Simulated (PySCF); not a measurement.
# MP2/aug-cc-pVDZ run of As2H4

Aim: the vertical ionisation energy of As2H4 at MP2/aug-cc-pVDZ, from 2 runs. 

The results are computed with PySCF 2.14.0.

7 further runs of the same task are left out: 6 that didn't finish, 1 set aside as unsound or not needed.

## 1. The structure to begin with

As2H4 has 6 atoms, charge 0, and is taken as a singlet. The shape comes from GFN2-xTB, which is rough for such elements, and wasn't checked as a minimum.

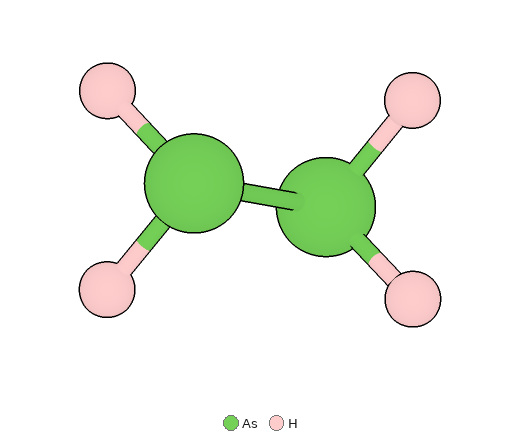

The structure, seen from a chosen angle (arsenic green, hydrogen pink).

## 2. The energy at MP2/aug-cc-pVDZ

The input, input.py:

```python
from pyscf import gto, mp

system = gto.M(
    atom=[
    ('As', (-0.081870, -0.772310, -0.905240)),
    ('As', (0.082170, 0.774920, 0.903340)),
    ('H', (-1.249620, -1.487460, -0.270700)),
    ('H', (-1.064440, 0.101290, -1.646510)),
    ('H', (1.059290, -0.101800, 1.647560)),
    ('H', (1.254460, 1.485360, 0.271550)),
],
    basis='aug-cc-pvdz',
    verbose=4,
    max_memory=40,
    charge=0,
)

myscf = system.RHF()
myscf.max_cycle = 60
myscf.conv_tol = 1e-08
myscf.direct_scf_tol = 1e-08
myscf.kernel()

pt = mp.MP2(myscf, frozen=18).run()
e_tot = pt.e_tot
print('E = %.10f Eh' % e_tot)
```

Started as:

```bash
$ OMP_NUM_THREADS=1 python input.py
```

What it wrote:

```text
PySCF version 2.14.0

[INPUT] num. atoms = 6
[INPUT] num. electrons = 70
[INPUT] charge = 0
[INPUT] spin (= nelec alpha-beta = 2S) = 0
[INPUT] symmetry False subgroup None
[INPUT] Mole.unit = angstrom
[INPUT] Symbol           X                Y                Z      unit          X                Y                Z       unit  Magmom
[INPUT]  1 As    -0.081870000000  -0.772310000000  -0.905240000000 AA   -0.154711877818  -1.459454383263  -1.710655677001 Bohr   0.0
[INPUT]  2 As     0.082170000000   0.774920000000   0.903340000000 AA    0.155278795656   1.464386568448   1.707065197365 Bohr   0.0
[INPUT]  3 H     -1.249620000000  -1.487460000000  -0.270700000000 AA   -2.361439559779  -2.810892021246  -0.511548861920 Bohr   0.0
[INPUT]  4 H     -1.064440000000   0.101290000000  -1.646510000000 AA   -2.011500076032   0.191410359157  -3.111452961358 Bohr   0.0
[INPUT]  5 H      1.059290000000  -0.101800000000   1.647560000000 AA    2.001767986491  -0.192374119481   3.113437173788 Bohr   0.0
[INPUT]  6 H      1.254460000000   1.485360000000   0.271550000000 AA    2.370585834222   2.806923596384   0.513155129126 Bohr   0.0

nuclear repulsion = 313.213041810576
number of shells = 38
number of NR pGTOs = 216
number of NR cGTOs = 108
basis = aug-cc-pvdz
ecp = {}

******** <class 'pyscf.scf.hf.RHF'> ********
method = RHF
initial guess = minao
damping factor = 0
level_shift factor = 0
DIIS = <class 'pyscf.scf.diis.CDIIS'>
diis_start_cycle = 1
diis_space = 8
diis_damp = 0
SCF conv_tol = 1e-08
SCF conv_tol_grad = None
SCF max_cycles = 60
direct_scf = True
direct_scf_tol = 1e-08
Set gradient conv threshold to 0.0001
Initial guess from minao.
init E= -4469.09570749582
  HOMO = -0.253455672204491  LUMO = 0.0108901289071981  gap/eV = 7.19322
cycle= 1 E= -4470.64076609612  delta_E= -1.55  |g|= 0.185  |ddm|= 1.91
  HOMO = -0.336545703611151  LUMO = 0.03177254505907  gap/eV = 10.02245
cycle= 2 E= -4470.66007094792  delta_E= -0.0193  |g|= 0.0531  |ddm|= 0.317
  HOMO = -0.330940815557668  LUMO = 0.0347555356046549  gap/eV = 9.95110
cycle= 3 E= -4470.66211933902  delta_E= -0.00205  |g|= 0.0168  |ddm|= 0.164
  HOMO = -0.334443963163874  LUMO = 0.0345477582044826  gap/eV = 10.04078
cycle= 4 E= -4470.66236686905  delta_E= -0.000248  |g|= 0.00445  |ddm|= 0.0543
  HOMO = -0.33420533819559  LUMO = 0.0346103332788088  gap/eV = 10.03599
cycle= 5 E= -4470.66238657433  delta_E= -1.97e-05  |g|= 0.00127  |ddm|= 0.0151
  HOMO = -0.334574276017796  LUMO = 0.0345896888446138  gap/eV = 10.04546
cycle= 6 E= -4470.66238864501  delta_E= -2.07e-06  |g|= 0.00018  |ddm|= 0.00591
  HOMO = -0.334572484510792  LUMO = 0.0345889616161843  gap/eV = 10.04539
cycle= 7 E= -4470.66238916668  delta_E= -5.22e-07  |g|= 4.58e-05  |ddm|= 0.000884
  HOMO = -0.334572785818005  LUMO = 0.034589217979879  gap/eV = 10.04541
cycle= 8 E= -4470.66238938695  delta_E= -2.2e-07  |g|= 1.31e-05  |ddm|= 0.000202
  HOMO = -0.334572582979252  LUMO = 0.0345895274715224  gap/eV = 10.04541
cycle= 9 E= -4470.66238957765  delta_E= -1.91e-07  |g|= 5.55e-06  |ddm|= 0.000128
  HOMO = -0.334572266856839  LUMO = 0.0345898908614548  gap/eV = 10.04541
cycle= 10 E= -4470.66238936511  delta_E= 2.13e-07  |g|= 6.21e-06  |ddm|= 0.000121
  HOMO = -0.334572241352459  LUMO = 0.0345900128257264  gap/eV = 10.04542
[... cycles 11 to 35 left out ...]
cycle= 36 E= -4470.66238920974  delta_E= 9.4e-08  |g|= 1.01e-05  |ddm|= 0.000125
  HOMO = -0.334572107428851  LUMO = 0.034590877736576  gap/eV = 10.04544
cycle= 37 E= -4470.66238922175  delta_E= -1.2e-08  |g|= 9.72e-06  |ddm|= 0.00016
  HOMO = -0.334572109164909  LUMO = 0.0345907935547807  gap/eV = 10.04543
cycle= 38 E= -4470.66238915188  delta_E= 6.99e-08  |g|= 1.01e-05  |ddm|= 0.000127
  HOMO = -0.334572101481553  LUMO = 0.0345903112188646  gap/eV = 10.04542
cycle= 39 E= -4470.66238884213  delta_E= 3.1e-07  |g|= 1.09e-05  |ddm|= 9.91e-05
  HOMO = -0.334572103006214  LUMO = 0.0345901850018766  gap/eV = 10.04542
cycle= 40 E= -4470.66238876554  delta_E= 7.66e-08  |g|= 1.12e-05  |ddm|= 0.000139
  HOMO = -0.334572110475879  LUMO = 0.0345905715318877  gap/eV = 10.04543
cycle= 41 E= -4470.66238890836  delta_E= -1.43e-07  |g|= 1.13e-05  |ddm|= 0.000117
  HOMO = -0.334572105688731  LUMO = 0.0345905148879089  gap/eV = 10.04543
cycle= 42 E= -4470.66238919475  delta_E= -2.86e-07  |g|= 1.19e-05  |ddm|= 0.000106
  HOMO = -0.334572094732431  LUMO = 0.0345908162858208  gap/eV = 10.04543
cycle= 43 E= -4470.66238910262  delta_E= 9.21e-08  |g|= 1.04e-05  |ddm|= 0.000142
  HOMO = -0.334572085803881  LUMO = 0.0345906696201053  gap/eV = 10.04543
cycle= 44 E= -4470.66238924223  delta_E= -1.4e-07  |g|= 1.1e-05  |ddm|= 8.99e-05
  HOMO = -0.334572078661821  LUMO = 0.0345906577659312  gap/eV = 10.04543
cycle= 45 E= -4470.66238924441  delta_E= -2.18e-09  |g|= 1.17e-05  |ddm|= 0.000115
  HOMO = -0.334572074238231  LUMO = 0.0345910447429132  gap/eV = 10.04544
Extra cycle  E= -4470.66238923061  delta_E= 1.38e-08  |g|= 3.68e-06  |ddm|= 0.000314
converged SCF energy = -4470.66238923061

******** <class 'pyscf.mp.mp2.RMP2'> ********
nocc = 17, nmo = 90
frozen orbitals 18

E(RMP2) = -4470.95061232201  E_corr = -0.288223091402817
E(SCS-RMP2) = -4470.95053258813  E_corr = -0.288143357517032
E_corr(same-spin) = -0.0666050217304019
E_corr(oppo-spin) = -0.221618069672415
E = -4470.9506123220 Eh
```

Run time: 74 s. Hardware: 1 thread of Arm Neoverse V1, shared host; peak memory 0.26 GiB.

## 3. The doublet cation

The input, mol.xyz:

```xyz
6

As    -0.081870    -0.772310    -0.905240
As     0.082170     0.774920     0.903340
H     -1.249620    -1.487460    -0.270700
H     -1.064440     0.101290    -1.646510
H      1.059290    -0.101800     1.647560
H      1.254460     1.485360     0.271550
```

The input, job.py:

```python
from pyscf import gto, mp

molecule = gto.Mole()
molecule.atom = 'mol.xyz'
molecule.basis = 'aug-cc-pvdz'
molecule.spin = 1
molecule.charge = 1
molecule.verbose = 3
molecule.max_memory = 40
molecule.build()

myscf = molecule.UHF()
myscf.direct_scf_tol = 1e-08
myscf.max_cycle = 60
myscf.conv_tol = 1e-08
myscf.kernel()

pt = mp.MP2(myscf, frozen=18).run()
e_tot = pt.e_tot
print(f'total energy: {e_tot:.8f} hartree')
```

Started as:

```bash
$ OMP_NUM_THREADS=1 python job.py
```

What it wrote:

```text
converged SCF energy = -4470.3617326216  <S^2> = 0.82012888  2S+1 = 2.0689407
E(UMP2) = -4470.62026585783  E_corr = -0.258533236228093
E(SCS-UMP2) = -4470.62098187511  E_corr = -0.259249253506685
total energy: -4470.62026586 hartree
```

It took 38 s on 1 thread of Arm Neoverse V1, shared host; peak memory 0.29 GiB.

## 4. Results

At MP2/aug-cc-pVDZ, 18 core orbitals frozen:

```
                                                                  quantity           value
                                               singlet As2H4: total energy  -4470.95061 Eh
                       singlet As2H4: dipole moment (Hartree–Fock density)          0.00 D
                        singlet As2H4: HOMO energy (Hartree–Fock orbitals)        -9.10 eV
                        singlet As2H4: LUMO energy (Hartree–Fock orbitals)         0.94 eV
                      singlet As2H4: HOMO–LUMO gap (Hartree–Fock orbitals)        10.05 eV
               singlet As2H4: correlation energy (18 core orbitals frozen)      -288.2 mEh
                                              doublet cation: total energy  -4470.62027 Eh
doublet cation: HOMO energy (Hartree–Fock orbitals) (highest over α and β)       -16.78 eV
 doublet cation: LUMO energy (Hartree–Fock orbitals) (lowest over α and β)        -7.30 eV
              doublet cation: correlation energy (18 core orbitals frozen)      -258.5 mEh
                         doublet cation: ⟨S²⟩ of the reference determinant           0.820
                        vertical ionisation energy (to the doublet cation)        8.989 eV
```

**Reading.** Removing an electron at fixed nuclei costs 8.99 eV (867 kJ/mol). Mulliken charges (singlet As2H4) of the mean-field density run from -0.16 on As1 to +0.08 on H5; in a basis this large or diffuse they mean little. Mulliken charges (doublet cation) of the mean-field density run from +0.09 on As1 to +0.20 on H3; in a basis this large or diffuse they mean little.
